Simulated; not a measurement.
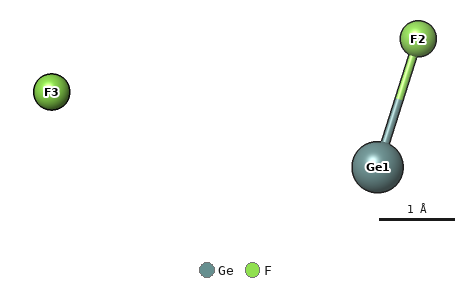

Fig. 1: The structure as given in the input (ball-and-stick view, seen at a tilt; atoms are numbered from 1 in the order of the input). Sticks mark near contacts. Bond lengths as drawn: F–Ge 1.80 Å.

**Run report: GeF₂, single-point calculation**

GeF₂, computed with CCSD(T)/STO-3G, RHF.

A bond length was changed on purpose from its optimised value. The run did not end well.

## Input
```yaml
basis:
  gaussian:
    orbitals: STO-3G
crystal:
  periodic: [false, false, false]
  atoms:
    - symbol: Ge
      position_ang: [1.999259, -0.059806, -2.626676]
    - symbol: F
      position_ang: [3.315569, -0.070636, -1.399196]
    - symbol: F
      position_ang: [-1.325320, 0.026670, 0.397200]
magnetization:
  spin_polarized: false
  initial_magnetization: 0
correlation:
  method: ccsd_t
  frozen_orbitals: {F: 1, Ge: 9}
accuracy: high
scf:
  omitted_lower_state_checks: [cluster_reference, increment]
```

Machine: 1 thread of Arm Neoverse V1, 24 GiB of memory available, shared host.

Command:
```bash
dft run in.yaml --threads 1 --pin off --max-ram 2610MiB --events-out events.jsonl --progress --plain --runs-dir runs
```

## The program's output
```
Functional definition: HF
  name "HF"
  exchange = exact_x
  correlation = 0
these checks for a lower state are left out or cut short: cluster_reference, increment
369 factors; integrals over basis functions are off by at most 2.1e-8 eV
mean field evaluation 1: about -61149.5943 eV, gradient 2.0e1 eV
mean field evaluation 2: about -61149.6345 eV, gradient 2.0e1 eV
mean field evaluation 4: about -60979.5934 eV, gradient 1.2e2 eV
mean field evaluation 8: about -61155.7552 eV, gradient 2.5e0 eV
mean field evaluation 16: about -61155.8338 eV, gradient 1.9e-8 eV
mean field evaluation 32: about -61155.6480 eV, gradient 4.1e0 eV
mean field -61155.83375941 eV, -2247.4354377452 hartree, gradient 2.0e-8 eV, S^2 0.000000; 6 other end points of the search recorded, 0 dependent functions left out; unrestricted orbitals would lower it
11 core orbitals not correlated: weight in the atoms' cores, before any rotation towards them, 1.000 or more for the frozen orbitals, at most 0.000 for the correlated occupied ones
reference -61155.83375941 eV, -2247.4354377452 hartree; 14, 14 occupied and 3, 3 virtual orbitals, 369 factors
second order -9.35674203 eV of doubles, -0.00000000 eV of singles
cycle   1  -3.46484965 eV  change    -1.4e0 eV  update   1.7e-1
cycle   2  -4.56616822 eV  change    -1.1e0 eV  update   1.5e-1
cycle   3  -5.44690855 eV  change   -8.8e-1 eV  update   1.4e-1
cycle   4  -6.15990352 eV  change   -7.1e-1 eV  update   1.2e-1
cycle   5  -6.73550805 eV  change   -5.8e-1 eV  update   1.0e-1
cycle   6  -7.19442074 eV  change   -4.6e-1 eV  update   8.4e-2
cycle   7  -7.55412433 eV  change   -3.6e-1 eV  update   6.7e-2
cycle   8  -7.83121176 eV  change   -2.8e-1 eV  update   5.2e-2
cycle   9  -8.69595317 eV  change   -8.6e-1 eV  update   3.9e-2
cycle  10  -8.47043703 eV  change    2.3e-1 eV  update   5.9e-3
cycle  11  -8.54987166 eV  change   -7.9e-2 eV  update   1.1e-2
cycle  12  -8.69714355 eV  change   -1.5e-1 eV  update   6.2e-3
cycle  13  -8.66546898 eV  change    3.2e-2 eV  update   4.1e-3
cycle  14  -8.64927841 eV  change    1.6e-2 eV  update   1.8e-3
cycle  15  -8.63889503 eV  change    1.0e-2 eV  update   6.7e-4
cycle  16  -8.63988214 eV  change   -9.9e-4 eV  update   1.8e-4
cycle  17  -8.64068629 eV  change   -8.0e-4 eV  update   6.8e-5
cycle  18  -8.64067994 eV  change    6.4e-6 eV  update   3.0e-5
cycle  19  -8.64059286 eV  change    8.7e-5 eV  update   2.7e-5
cycle  20  -8.64058443 eV  change    8.4e-6 eV  update   2.6e-5
cycle  21  -8.64061078 eV  change   -2.6e-5 eV  update   2.6e-5
cycle  22  -8.64060928 eV  change    1.5e-6 eV  update   2.6e-5
cycle  23  -8.64060795 eV  change    1.3e-6 eV  update   2.6e-5
cycle  24  -8.64060570 eV  change    2.3e-6 eV  update   2.6e-5
cycle  25  -8.64060571 eV  change   -1.2e-8 eV  update   2.6e-5
cycle  26  -8.64060593 eV  change   -2.2e-7 eV  update   2.6e-5
cycle  27  -8.64060575 eV  change    1.8e-7 eV  update   2.6e-5
cycle  28  -8.64060322 eV  change    2.5e-6 eV  update   2.6e-5
cycle  29  -8.64060600 eV  change   -2.8e-6 eV  update   2.6e-5
cycle  30  -8.64060415 eV  change    1.9e-6 eV  update   2.6e-5
cycle  31  -8.64059702 eV  change    7.1e-6 eV  update   2.6e-5
cycle  32  -8.64058603 eV  change    1.1e-5 eV  update   2.7e-5
cycle  33  -8.64058505 eV  change    9.7e-7 eV  update   3.4e-5
cycle  34  -8.64057789 eV  change    7.2e-6 eV  update   3.5e-5
cycle  35  -8.64057364 eV  change    4.3e-6 eV  update   3.8e-5
cycle  36  -8.64056991 eV  change    3.7e-6 eV  update   4.2e-5
cycle  37  -8.64056514 eV  change    4.8e-6 eV  update   4.5e-5
cycle  38  -8.64055957 eV  change    5.6e-6 eV  update   4.9e-5
cycle  39  -8.64051696 eV  change    4.3e-5 eV  update   5.5e-5
cycle  40  -8.64054295 eV  change   -2.6e-5 eV  update   8.7e-5
cycle  41  -8.64058738 eV  change   -4.4e-5 eV  update   6.3e-5
cycle  42  -8.64058709 eV  change    2.9e-7 eV  update   3.0e-5
cycle  43  -8.64058957 eV  change   -2.5e-6 eV  update   3.0e-5
cycle  44  -8.64058941 eV  change    1.6e-7 eV  update   3.0e-5
cycle  45  -8.64058953 eV  change   -1.2e-7 eV  update   3.0e-5
cycle  46  -8.64059208 eV  change   -2.5e-6 eV  update   3.0e-5
cycle  47  -8.64059792 eV  change   -5.8e-6 eV  update   2.9e-5
cycle  48  -8.64059264 eV  change    5.3e-6 eV  update   2.8e-5
cycle  49  -8.64059594 eV  change   -3.3e-6 eV  update   2.8e-5
cycle  50  -8.64060936 eV  change   -1.3e-5 eV  update   2.7e-5
cycle  51  -8.64061119 eV  change   -1.8e-6 eV  update   2.6e-5
cycle  52  -8.64061782 eV  change   -6.6e-6 eV  update   2.5e-5
cycle  53  -8.64050705 eV  change    1.1e-4 eV  update   2.6e-5
cycle  54  -8.63992645 eV  change    5.8e-4 eV  update   1.0e-4
cycle  55  -8.63756350 eV  change    2.4e-3 eV  update   5.4e-4
cycle  56  -8.63719479 eV  change    3.7e-4 eV  update   2.4e-3
cycle  57  -8.63789531 eV  change   -7.0e-4 eV  update   2.7e-3
cycle  58  -8.62615165 eV  change    1.2e-2 eV  update   2.1e-3
cycle  59  -8.62776831 eV  change   -1.6e-3 eV  update   1.1e-2
cycle  60  -8.62957476 eV  change   -1.8e-3 eV  update   1.0e-2
cycle  61  -8.63073890 eV  change   -1.2e-3 eV  update   8.6e-3
cycle  62  -8.63793982 eV  change   -7.2e-3 eV  update   7.7e-3
cycle  63  -8.63804522 eV  change   -1.1e-4 eV  update   2.2e-3
cycle  64  -8.63813539 eV  change   -9.0e-5 eV  update   2.0e-3
cycle  65  -8.63824060 eV  change   -1.1e-4 eV  update   2.0e-3
cycle  66  -8.63822952 eV  change    1.1e-5 eV  update   1.9e-3
cycle  67  -8.63849488 eV  change   -2.7e-4 eV  update   1.9e-3
cycle  68  -8.63805070 eV  change    4.4e-4 eV  update   1.7e-3
cycle  69  -8.63807425 eV  change   -2.4e-5 eV  update   2.1e-3
cycle  70  -8.63813163 eV  change   -5.7e-5 eV  update   2.0e-3
cycle  71  -8.63910778 eV  change   -9.8e-4 eV  update   2.0e-3
cycle  72  -8.63914127 eV  change   -3.3e-5 eV  update   1.2e-3
cycle  73  -8.63786445 eV  change    1.3e-3 eV  update   1.2e-3
cycle  74  -8.63786318 eV  change    1.3e-6 eV  update   2.1e-3
cycle  75  -8.63940455 eV  change   -1.5e-3 eV  update   2.0e-3
cycle  76  -8.63732664 eV  change    2.1e-3 eV  update   9.7e-4
cycle  77  -8.62626930 eV  change    1.1e-2 eV  update   2.5e-3
cycle  78  -8.63725713 eV  change   -1.1e-2 eV  update   1.1e-2
cycle  79  -8.64089102 eV  change   -3.6e-3 eV  update   2.6e-3
cycle  80  -8.64022453 eV  change    6.7e-4 eV  update   2.0e-4
cycle  81  -8.63669432 eV  change    3.5e-3 eV  update   2.8e-4
cycle  82  -8.64087023 eV  change   -4.2e-3 eV  update   3.0e-3
cycle  83  -8.63970118 eV  change    1.2e-3 eV  update   2.2e-4
cycle  84  -8.63744223 eV  change    2.3e-3 eV  update   6.7e-4
cycle  85  -8.63809165 eV  change   -6.5e-4 eV  update   2.4e-3
cycle  86  -8.63886083 eV  change   -7.7e-4 eV  update   1.9e-3
cycle  87  -8.63997226 eV  change   -1.1e-3 eV  update   1.3e-3
cycle  88  -8.63453548 eV  change    5.4e-3 eV  update   4.6e-4
cycle  89  -8.60656470 eV  change    2.8e-2 eV  update   4.8e-3
cycle  90  -8.64171093 eV  change   -3.5e-2 eV  update   2.6e-2
cycle  91  -8.64102291 eV  change    6.9e-4 eV  update   8.5e-4
cycle  92  -8.64177968 eV  change   -7.6e-4 eV  update   3.3e-4
cycle  93  -8.64256349 eV  change   -7.8e-4 eV  update   9.0e-4
cycle  94  -8.64265076 eV  change   -8.7e-5 eV  update   1.5e-3
cycle  95  -8.64266434 eV  change   -1.4e-5 eV  update   1.6e-3
cycle  96  -8.64256486 eV  change    9.9e-5 eV  update   1.6e-3
cycle  97  -8.64273806 eV  change   -1.7e-4 eV  update   1.5e-3
cycle  98  -8.64303530 eV  change   -3.0e-4 eV  update   1.6e-3
cycle  99  -8.63726809 eV  change    5.8e-3 eV  update   1.8e-3
cycle 100  -8.64002531 eV  change   -2.8e-3 eV  update   2.7e-3
cycle 101  -8.63552969 eV  change    4.5e-3 eV  update   4.2e-4
cycle 102  -8.63427583 eV  change    1.3e-3 eV  update   4.0e-3
cycle 103  -8.64269428 eV  change   -8.4e-3 eV  update   5.0e-3
cycle 104  -8.64270450 eV  change   -1.0e-5 eV  update   1.6e-3
cycle 105  -8.64274400 eV  change   -4.0e-5 eV  update   1.6e-3
cycle 106  -8.64426281 eV  change   -1.5e-3 eV  update   1.6e-3
cycle 107  -8.63284714 eV  change    1.1e-2 eV  update   2.7e-3
cycle 108  -8.62693406 eV  change    5.9e-3 eV  update   5.9e-3
cycle 109  -8.64315035 eV  change   -1.6e-2 eV  update   1.0e-2
cycle 110  -8.64237812 eV  change    7.7e-4 eV  update   1.9e-3
cycle 111  -8.64114800 eV  change    1.2e-3 eV  update   1.4e-3
cycle 112  -8.64371081 eV  change   -2.6e-3 eV  update   4.4e-4
cycle 113  -8.64378049 eV  change   -7.0e-5 eV  update   2.4e-3
cycle 114  -8.64390618 eV  change   -1.3e-4 eV  update   2.4e-3
cycle 115  -8.64391379 eV  change   -7.6e-6 eV  update   2.5e-3
cycle 116  -8.64397703 eV  change   -6.3e-5 eV  update   2.5e-3
cycle 117  -8.64406124 eV  change   -8.4e-5 eV  update   2.6e-3
cycle 118  -8.64002648 eV  change    4.0e-3 eV  update   2.6e-3
cycle 119  -8.64357983 eV  change   -3.6e-3 eV  update   5.3e-4
cycle 120  -8.64035283 eV  change    3.2e-3 eV  update   2.3e-3
cycle 121  -8.60127801 eV  change    3.9e-2 eV  update   2.7e-4
cycle 122  -8.63766761 eV  change   -3.6e-2 eV  update   3.0e-2
cycle 123  -8.63970839 eV  change   -2.0e-3 eV  update   2.4e-3
cycle 124  -8.64224680 eV  change   -2.5e-3 eV  update   7.8e-4
cycle 125  -8.64241844 eV  change   -1.7e-4 eV  update   1.2e-3
cycle 126  -8.63612308 eV  change    6.3e-3 eV  update   1.3e-3
cycle 127  -8.64074668 eV  change   -4.6e-3 eV  update   3.5e-3
cycle 128  -8.63899162 eV  change    1.8e-3 eV  update   4.9e-5
cycle 129  -8.63851592 eV  change    4.8e-4 eV  update   1.3e-3
cycle 130  -8.63840163 eV  change    1.1e-4 eV  update   1.7e-3
cycle 131  -8.63506787 eV  change    3.3e-3 eV  update   1.8e-3
cycle 132  -8.63529201 eV  change   -2.2e-4 eV  update   4.4e-3
cycle 133  -8.63827809 eV  change   -3.0e-3 eV  update   4.2e-3
cycle 134  -8.63848863 eV  change   -2.1e-4 eV  update   1.9e-3
cycle 135  -8.63671031 eV  change    1.8e-3 eV  update   1.7e-3
cycle 136  -8.63682482 eV  change   -1.1e-4 eV  update   3.1e-3
cycle 137  -8.63750498 eV  change   -6.8e-4 eV  update   3.0e-3
cycle 138  -8.63503984 eV  change    2.5e-3 eV  update   2.5e-3
cycle 139  -8.63606570 eV  change   -1.0e-3 eV  update   4.3e-3
cycle 140  -8.63616394 eV  change   -9.8e-5 eV  update   3.5e-3
cycle 141  -8.63606561 eV  change    9.8e-5 eV  update   3.4e-3
cycle 142  -8.63882024 eV  change   -2.8e-3 eV  update   3.6e-3
cycle 143  -8.63909013 eV  change   -2.7e-4 eV  update   1.4e-3
cycle 144  -8.63611244 eV  change    3.0e-3 eV  update   1.3e-3
cycle 145  -8.63676486 eV  change   -6.5e-4 eV  update   3.6e-3
cycle 146  -8.63077939 eV  change    6.0e-3 eV  update   3.0e-3
cycle 147  -8.63440572 eV  change   -3.6e-3 eV  update   7.5e-3
cycle 148  -8.63537238 eV  change   -9.7e-4 eV  update   4.8e-3
cycle 149  -8.63715742 eV  change   -1.8e-3 eV  update   4.1e-3
cycle 150  -8.63775987 eV  change   -6.0e-4 eV  update   2.7e-3
cycle 151  -8.63717261 eV  change    5.9e-4 eV  update   2.3e-3
cycle 152  -8.63767072 eV  change   -5.0e-4 eV  update   2.7e-3
cycle 153  -8.63088831 eV  change    6.8e-3 eV  update   2.3e-3
cycle 154  -8.62939417 eV  change    1.5e-3 eV  update   7.4e-3
cycle 155  -8.63550813 eV  change   -6.1e-3 eV  update   8.5e-3
cycle 156  -8.63614963 eV  change   -6.4e-4 eV  update   3.9e-3
cycle 157  -8.63696588 eV  change   -8.2e-4 eV  update   3.4e-3
cycle 158  -8.63846064 eV  change   -1.5e-3 eV  update   2.8e-3
cycle 159  -8.63732762 eV  change    1.1e-3 eV  update   1.6e-3
cycle 160  -8.63404998 eV  change    3.3e-3 eV  update   2.5e-3
cycle 161  -8.63787152 eV  change   -3.8e-3 eV  update   5.0e-3
cycle 162  -8.64110424 eV  change   -3.2e-3 eV  update   2.1e-3
cycle 163  -8.64281065 eV  change   -1.7e-3 eV  update   3.5e-4
cycle 164  -8.63314495 eV  change    9.7e-3 eV  update   1.7e-3
cycle 165  -8.63512705 eV  change   -2.0e-3 eV  update   5.8e-3
cycle 166  -8.63363927 eV  change    1.5e-3 eV  update   4.2e-3
cycle 167  -8.63323829 eV  change    4.0e-4 eV  update   5.3e-3
cycle 168  -8.63187209 eV  change    1.4e-3 eV  update   5.6e-3
cycle 169  -8.63171953 eV  change    1.5e-4 eV  update   6.6e-3
cycle 170  -8.63062721 eV  change    1.1e-3 eV  update   6.7e-3
cycle 171  -8.63707861 eV  change   -6.5e-3 eV  update   7.6e-3
cycle 172  -8.62497741 eV  change    1.2e-2 eV  update   2.7e-3
cycle 173  -8.60961371 eV  change    1.5e-2 eV  update   1.2e-2
cycle 174  -8.62905814 eV  change   -1.9e-2 eV  update   2.4e-2
cycle 175  -8.64425823 eV  change   -1.5e-2 eV  update   8.7e-3
cycle 176  -8.64012158 eV  change    4.1e-3 eV  update   2.8e-3
cycle 177  -8.64094520 eV  change   -8.2e-4 eV  update   3.8e-4
cycle 178  -8.64145160 eV  change   -5.1e-4 eV  update   2.5e-4
cycle 179  -8.64035179 eV  change    1.1e-3 eV  update   6.2e-4
cycle 180  -8.64068964 eV  change   -3.4e-4 eV  update   2.4e-4
cycle 181  -8.64151860 eV  change   -8.3e-4 eV  update   1.1e-4
cycle 182  -8.64117833 eV  change    3.4e-4 eV  update   6.8e-4
cycle 183  -8.64092553 eV  change    2.5e-4 eV  update   4.0e-4
cycle 184  -8.62236568 eV  change    1.9e-2 eV  update   2.0e-4
cycle 185  -8.64116584 eV  change   -1.9e-2 eV  update   1.4e-2
cycle 186  -8.63765856 eV  change    3.5e-3 eV  update   4.2e-4
cycle 187  -8.63697558 eV  change    6.8e-4 eV  update   2.2e-3
cycle 188  -8.62102445 eV  change    1.6e-2 eV  update   2.7e-3
cycle 189  -8.64347227 eV  change   -2.2e-2 eV  update   1.5e-2
cycle 190  -8.64660033 eV  change   -3.1e-3 eV  update   2.2e-3
cycle 191  -8.64703633 eV  change   -4.4e-4 eV  update   4.6e-3
cycle 192  -8.64630999 eV  change    7.3e-4 eV  update   5.0e-3
cycle 193  -8.63775152 eV  change    8.6e-3 eV  update   4.4e-3
cycle 194  -8.63947463 eV  change   -1.7e-3 eV  update   2.1e-3
cycle 195  -8.64361614 eV  change   -4.1e-3 eV  update   7.6e-4
cycle 196  -8.64309882 eV  change    5.2e-4 eV  update   2.4e-3
cycle 197  -8.64316593 eV  change   -6.7e-5 eV  update   2.0e-3
cycle 198  -8.64418468 eV  change   -1.0e-3 eV  update   2.0e-3
cycle 199  -8.64415656 eV  change    2.8e-5 eV  update   2.8e-3
cycle 200  -8.64172342 eV  change    2.4e-3 eV  update   2.8e-3
cycle 201  -8.64303726 eV  change   -1.3e-3 eV  update   8.9e-4
cycle 202  -8.63447400 eV  change    8.6e-3 eV  update   1.9e-3
cycle 203  -8.63380608 eV  change    6.7e-4 eV  update   4.7e-3
cycle 204  -8.62070458 eV  change    1.3e-2 eV  update   5.2e-3
cycle 205  -8.64071849 eV  change   -2.0e-2 eV  update   1.5e-2
cycle 206  -8.63782652 eV  change    2.9e-3 eV  update   1.7e-4
cycle 207  -8.63722027 eV  change    6.1e-4 eV  update   2.0e-3
cycle 208  -8.63695508 eV  change    2.7e-4 eV  update   2.5e-3
cycle 209  -8.63765160 eV  change   -7.0e-4 eV  update   2.7e-3
cycle 210  -8.63436010 eV  change    3.3e-3 eV  update   2.2e-3
cycle 211  -8.63531112 eV  change   -9.5e-4 eV  update   4.7e-3
cycle 212  -8.63400332 eV  change    1.3e-3 eV  update   3.9e-3
cycle 213  -8.63482255 eV  change   -8.2e-4 eV  update   4.9e-3
cycle 214  -8.63048046 eV  change    4.3e-3 eV  update   4.3e-3
cycle 215  -8.62941878 eV  change    1.1e-3 eV  update   7.6e-3
cycle 216  -8.56665930 eV  change    6.3e-2 eV  update   8.4e-3
cycle 217  -8.65302417 eV  change   -8.6e-2 eV  update   5.7e-2
cycle 218  -8.66050711 eV  change   -7.5e-3 eV  update   3.3e-2
cycle 219  -8.64316745 eV  change    1.7e-2 eV  update   7.5e-3
cycle 220  -8.64245717 eV  change    7.1e-4 eV  update   1.2e-3
cycle 221  -8.64188562 eV  change    5.7e-4 eV  update   3.4e-4
cycle 222  -8.64073737 eV  change    1.1e-3 eV  update   1.8e-4
cycle 223  -8.64041997 eV  change    3.2e-4 eV  update   5.5e-5
cycle 224  -8.64023812 eV  change    1.8e-4 eV  update   4.0e-5
cycle 225  -8.64009025 eV  change    1.5e-4 eV  update   3.2e-5
cycle 226  -8.64006144 eV  change    2.9e-5 eV  update   2.7e-5
cycle 227  -8.64006007 eV  change    1.4e-6 eV  update   2.7e-5
cycle 228  -8.64006064 eV  change   -5.7e-7 eV  update   2.7e-5
cycle 229  -8.64006248 eV  change   -1.8e-6 eV  update   2.7e-5
cycle 230  -8.64006209 eV  change    3.9e-7 eV  update   2.7e-5
cycle 231  -8.64006084 eV  change    1.2e-6 eV  update   2.7e-5
cycle 232  -8.64006092 eV  change   -7.4e-8 eV  update   2.7e-5
cycle 233  -8.64006305 eV  change   -2.1e-6 eV  update   2.7e-5
cycle 234  -8.64009641 eV  change   -3.3e-5 eV  update   2.7e-5
cycle 235  -8.64007039 eV  change    2.6e-5 eV  update   2.7e-5
cycle 236  -8.64004989 eV  change    2.1e-5 eV  update   2.7e-5
cycle 237  -8.64002517 eV  change    2.5e-5 eV  update   2.7e-5
cycle 238  -8.64004725 eV  change   -2.2e-5 eV  update   3.9e-5
cycle 239  -8.63749549 eV  change    2.6e-3 eV  update   2.9e-5
cycle 240  -8.62596344 eV  change    1.2e-2 eV  update   2.0e-3
cycle 241  -8.63006520 eV  change   -4.1e-3 eV  update   1.1e-2
cycle 242  -8.63576566 eV  change   -5.7e-3 eV  update   7.8e-3
cycle 243  -8.63639899 eV  change   -6.3e-4 eV  update   3.4e-3
cycle 244  -8.63669231 eV  change   -2.9e-4 eV  update   2.9e-3
cycle 245  -8.63937332 eV  change   -2.7e-3 eV  update   2.6e-3
cycle 246  -8.64044535 eV  change   -1.1e-3 eV  update   5.3e-4
cycle 247  -8.64013560 eV  change    3.1e-4 eV  update   3.1e-4
cycle 248  -8.62951168 eV  change    1.1e-2 eV  update   7.0e-5
cycle 249  -8.62898836 eV  change    5.2e-4 eV  update   8.2e-3
cycle 250  -8.62754237 eV  change    1.4e-3 eV  update   8.6e-3
cycle 251  -8.62896734 eV  change   -1.4e-3 eV  update   9.7e-3
cycle 252  -8.62950272 eV  change   -5.4e-4 eV  update   8.6e-3
cycle 253  -8.63058214 eV  change   -1.1e-3 eV  update   8.2e-3
cycle 254  -8.62257993 eV  change    8.0e-3 eV  update   7.3e-3
cycle 255  -8.63517922 eV  change   -1.3e-2 eV  update   1.4e-2
cycle 256  -8.63827157 eV  change   -3.1e-3 eV  update   3.8e-3
cycle 257  -8.48821884 eV  change    1.5e-1 eV  update   1.4e-3
cycle 258  -8.66334990 eV  change   -1.8e-1 eV  update   1.2e-1
cycle 259  -8.67425114 eV  change   -1.1e-2 eV  update   7.1e-2
cycle 260  -8.65457001 eV  change    2.0e-2 eV  update   4.3e-2
cycle 261  -8.64431677 eV  change    1.0e-2 eV  update   3.8e-3
cycle 262  -8.64325320 eV  change    1.1e-3 eV  update   1.0e-3
cycle 263  -8.64184150 eV  change    1.4e-3 eV  update   4.8e-4
cycle 264  -8.64047441 eV  change    1.4e-3 eV  update   2.1e-4
cycle 265  -8.64011769 eV  change    3.6e-4 eV  update   6.1e-5
cycle 266  -8.63992325 eV  change    1.9e-4 eV  update   3.1e-5
cycle 267  -8.63986212 eV  change    6.1e-5 eV  update   1.5e-5
cycle 268  -8.63985739 eV  change    4.7e-6 eV  update   9.5e-6
cycle 269  -8.63985107 eV  change    6.3e-6 eV  update   9.4e-6
cycle 270  -8.63985589 eV  change   -4.8e-6 eV  update   9.6e-6
cycle 271  -8.63985479 eV  change    1.1e-6 eV  update   9.4e-6
cycle 272  -8.63985504 eV  change   -2.5e-7 eV  update   9.3e-6
cycle 273  -8.63985036 eV  change    4.7e-6 eV  update   9.3e-6
cycle 274  -8.63985573 eV  change   -5.4e-6 eV  update   9.5e-6
cycle 275  -8.63987208 eV  change   -1.6e-5 eV  update   9.3e-6
cycle 276  -8.63985583 eV  change    1.6e-5 eV  update   1.0e-5
cycle 277  -8.63985772 eV  change   -1.9e-6 eV  update   9.4e-6
cycle 278  -8.63985780 eV  change   -8.0e-8 eV  update   9.4e-6
cycle 279  -8.63985216 eV  change    5.6e-6 eV  update   9.4e-6
cycle 280  -8.63985404 eV  change   -1.9e-6 eV  update   9.5e-6
cycle 281  -8.63985584 eV  change   -1.8e-6 eV  update   9.3e-6
cycle 282  -8.63985952 eV  change   -3.7e-6 eV  update   9.3e-6
cycle 283  -8.63985295 eV  change    6.6e-6 eV  update   9.6e-6
cycle 284  -8.63984006 eV  change    1.3e-5 eV  update   9.1e-6
cycle 285  -8.63984412 eV  change   -4.1e-6 eV  update   8.4e-6
cycle 286  -8.63984723 eV  change   -3.1e-6 eV  update   8.4e-6
cycle 287  -8.63984992 eV  change   -2.7e-6 eV  update   8.3e-6
cycle 288  -8.63985113 eV  change   -1.2e-6 eV  update   8.5e-6
cycle 289  -8.63984834 eV  change    2.8e-6 eV  update   8.5e-6
cycle 290  -8.63984884 eV  change   -5.0e-7 eV  update   8.3e-6
cycle 291  -8.63984194 eV  change    6.9e-6 eV  update   9.6e-6
cycle 292  -8.63984387 eV  change   -1.9e-6 eV  update   8.8e-6
cycle 293  -8.63984764 eV  change   -3.8e-6 eV  update   8.7e-6
cycle 294  -8.63966653 eV  change    1.8e-4 eV  update   8.3e-6
cycle 295  -8.63979340 eV  change   -1.3e-4 eV  update   1.5e-4
cycle 296  -8.63986831 eV  change   -7.5e-5 eV  update   4.7e-5
cycle 297  -8.63985393 eV  change    1.4e-5 eV  update   2.1e-5
cycle 298  -8.63992066 eV  change   -6.7e-5 eV  update   1.1e-5
cycle 299  -8.63991549 eV  change    5.2e-6 eV  update   5.9e-5
Error: not converged in 300 cycles: update norm 5.364e-5, energy change -1.431e-6 eV, smallest ratio of the change in the update to the step in singles and doubles: 3.8e-5
```

## Outcome

- outcome: not converged
- wall time: 1.5 s
- peak memory: 0.081 GiB

The run did not converge: “not converged in 300 cycles: update norm 5.364e-5, energy change -1.431e-6 eV, smallest ratio of the change in the update to the step in singles and doubles: 3.8e-5” Its last values are not results.
